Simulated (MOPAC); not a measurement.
**C2H6BFO2 (fluorodimethoxyborane) at PM6-D3**

What is the vertical ionisation energy of C2H6BFO2 (fluorodimethoxyborane) at PM6-D3? 

The results are computed with MOPAC 23.2.5.

### 1 The molecule

C2H6BFO2: 12 atoms, total charge 0, spin state singlet. As SMILES, `COB(F)OC`. The shape was relaxed beforehand at PM6-D3. This is one conformer, not always the lowest.

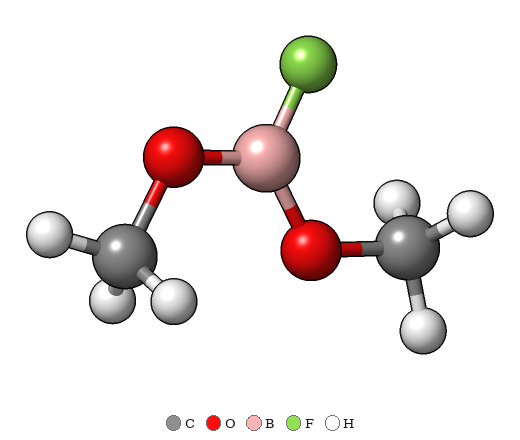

Viewed from a chosen angle; carbon grey, oxygen red, boron pink, fluorine green, hydrogen white.

### 2 Vibrational wavenumbers at PM6-D3

File c2h6bfo2.mop:

```
PM6-D3 FORCE THERMO(298,398,100) AUX(PRECISION=6) T=10M THREADS=1


C     -0.617295 +1    -2.054899 +1    -0.100587 +1
O     -1.302680 +1    -0.945682 +1     0.497144 +1
B     -0.704299 +1     0.287249 +1     0.415789 +1
F     -1.375181 +1     1.276651 +1     0.991407 +1
O      0.503286 +1     0.472719 +1    -0.223508 +1
C      1.085423 +1     1.776723 +1    -0.288867 +1
H     -0.393177 +1    -1.844375 +1    -1.153219 +1
H      0.303874 +1    -2.262548 +1     0.456728 +1
H     -1.333556 +1    -2.882007 +1    -0.004867 +1
H      2.019000 +1     1.613022 +1    -0.845742 +1
H      0.425000 +1     2.462121 +1    -0.833035 +1
H      1.296834 +1     2.150637 +1     0.719889 +1
```

Run with:

```bash
$ mopac c2h6bfo2.mop
```

c2h6bfo2.out:

```text
MOPAC v23.2.5
PM6-D3 CALCULATION RESULTS
[...]
           Empirical Formula: C2 H6 O2 B F  =    12 atoms
      MOLECULAR POINT GROUP   :   C1
[...]
 DIPOLE           X         Y         Z       TOTAL
 POINT-CHG.    -2.036     2.091     0.025     2.919
 HYBRID         0.232    -0.152    -0.005     0.277
 SUM           -1.804     1.939     0.020     2.649
          GRADIENT NORM =   0.03285
[...]
          ZERO POINT ENERGY      51.874 KCAL/MOL
[...]
 FREQUENCY            60.48         C  1 -- H  8         +32.3% (896.2%)      0.2%
[...]
 FREQUENCY           113.52         C  6 -- H 12         +21.0% (397.0%)     33.8%
[...]
 FREQUENCY          2676.63         C  6 -- H 10         +58.8% ( 79.0%)     99.6%
[...]
 FREQUENCY          2680.05         C  1 -- H  9         +59.6% ( 79.5%)     99.7%
[...]
 FREQUENCY          2750.42         C  6 -- H 10         +23.6% ( 46.7%)     96.9%
[...]
 FREQUENCY          2751.17         C  1 -- H  9         +23.2% ( 46.3%)     96.9%
[...]
   TEMP. (K)   PARTITION FUNCTION   H.O.F.    ENTHALPY  HEAT CAPACITY ENTROPY
                                   KCAL/MOL   CAL/MOLE    CAL/K/MOL  CAL/K/MOL
 298.00  VIB.     0.1626D+03                  3196.0790    19.0386    20.8422
         ROT.     0.1625D+06                   888.2803     2.9808    26.8239
         INT.     0.2641D+08                  4084.3593    22.0194    47.6661
         TRA.     0.8514D+27                  1480.4672     4.9680    39.4632
         TOT.                     -238.308    5564.8265    26.9874    87.1293
 298.00  VIB.     0.1626D+03                  3196.0790    19.0386    20.8422
         ROT.     0.1625D+06                   888.2803     2.9808    26.8239
[...]
           FORCE CONSTANT IN CARTESIAN COORDINATES (Millidynes/A)
    ATOM   CHEMICAL       X               Y               Z
   NUMBER   SYMBOL  FORCE CONSTANT  FORCE CONSTANT  FORCE CONSTANT
      1       C        6.464001        6.469280        6.135176
      2       O        7.260747        5.365832        0.723341
      3       B        9.713048        9.049135        1.362065
      4       F        6.939688        0.611876        0.189407
      5       O        3.567299        8.729396        0.693560
      6       C        6.414661        6.505642        6.157479
      7       H        1.233989        1.541060        2.576957
      8       H        1.199445        0.981769        3.168728
      9       H        1.003783        3.800385        0.559382
     10       H        2.393569        2.450526        0.521621
[...]
 * JOB ENDED NORMALLY *
[...]
```

It took 0.32 s on 1 thread of Arm Neoverse N1, shared host.

### 3 The doublet cation: the energy at PM6-D3

File input.mop:

```
PM6-D3 CHARGE=1 UHF DOUBLET DISP 1SCF AUX(PRECISION=6) T=10M THREADS=1
C2H6BFO2

C -0.617295 1 -2.054899 1 -0.100587 1
O -1.302680 1 -0.945682 1 0.497144 1
B -0.704299 1 0.287249 1 0.415789 1
F -1.375181 1 1.276651 1 0.991407 1
O 0.503286 1 0.472719 1 -0.223508 1
C 1.085423 1 1.776723 1 -0.288867 1
H -0.393177 1 -1.844375 1 -1.153219 1
H 0.303874 1 -2.262548 1 0.456728 1
H -1.333556 1 -2.882007 1 -0.004867 1
H 2.019000 1 1.613022 1 -0.845742 1
H 0.425000 1 2.462121 1 -0.833035 1
H 1.296834 1 2.150637 1 0.719889 1
```

Run with:

```bash
$ mopac input.mop
```

input.out, shortened:

```text
MOPAC v23.2.5
PM6-D3 CALCULATION RESULTS
[...]
           Empirical Formula: C2 H6 O2 B F  =    12 atoms
      MOLECULAR POINT GROUP   :   C1
[...]
     SCF FIELD WAS ACHIEVED
[...]
                              SUM =          5.19859 KCAL/MOL = FINAL HEAT OF FORMATION
          TOTAL ENERGY            =      -1429.75947 EV
          ELECTRONIC ENERGY       =      -4523.69530 EV
          CORE-CORE REPULSION     =       3093.93582 EV
          COSMO AREA              =        125.59 SQUARE ANGSTROMS
          COSMO VOLUME            =        110.08 CUBIC ANGSTROMS
          IONIZATION POTENTIAL    =         16.361652 EV
          ALPHA SOMO LUMO (EV)    =        -17.522 -5.614
          BETA  SOMO LUMO (EV)    =        -16.362-10.126
          NO. OF ALPHA ELECTRONS  =         18
          NO. OF BETA  ELECTRONS  =         17
          MOLECULAR WEIGHT        =         91.8766         POINT GROUP:  C1
[...]
                             CARTESIAN COORDINATES
   1    C       -0.617295000    -2.054899000    -0.100587000
[...]
              NET ATOMIC CHARGES AND DIPOLE CONTRIBUTIONS
  ATOM NO.   TYPE          CHARGE      No. of ELECS.   s-Pop       p-Pop
    1          C          -0.257887        4.2579     1.13115     3.12674
    2          O           0.053594        5.9464     1.81526     4.13114
    3          B           0.589299        2.4107     0.85753     1.55317
    4          F          -0.205042        7.2050     1.95208     5.25297
    5          O          -0.279542        6.2795     1.78624     4.49330
    6          C          -0.182335        4.1823     1.11544     3.06689
    7          H           0.232027        0.7680     0.76797
    8          H           0.242302        0.7577     0.75770
    9          H           0.226984        0.7730     0.77302
   10          H           0.198349        0.8017     0.80165
   11          H           0.191293        0.8087     0.80871
   12          H           0.190958        0.8090     0.80904
 DIPOLE           X         Y         Z       TOTAL
 POINT-CHG.     2.145    -3.212    -1.780     4.253
 HYBRID        -0.247    -0.035     0.137     0.285
 SUM            1.898    -3.247    -1.643     4.104
[...]
                    (S**2)  =    0.784970
[...]
 * JOB ENDED NORMALLY *
[...]
```

Run time: 0.06 s. Hardware: 1 thread of Arm Neoverse N1, shared host.

### 4 Summary of results

At PM6-D3:

```
                                          quantity            value
                  run 2, PM6-D3: heat of formation  -238.3 kcal/mol
         run 2, PM6-D3: lowest harmonic wavenumber          60 cm⁻¹
        run 2, PM6-D3: highest harmonic wavenumber        2751 cm⁻¹
                  run 2, PM6-D3: zero-point energy     217.0 kJ/mol
                      doublet cation: total energy     -52.54269 Eh
              doublet cation: HOMO energy (α spin)        -17.52 eV
                 doublet cation: dispersion energy     -9.09 kJ/mol
                 doublet cation: heat of formation     5.2 kcal/mol
                              doublet cation: ⟨S²⟩            0.785
vertical ionisation energy (to the doublet cation)        10.559 eV
```

The vertical ionisation energy comes to 10.56 eV (244 kcal/mol). All 30 modes are real, so the shape is a minimum at this level.
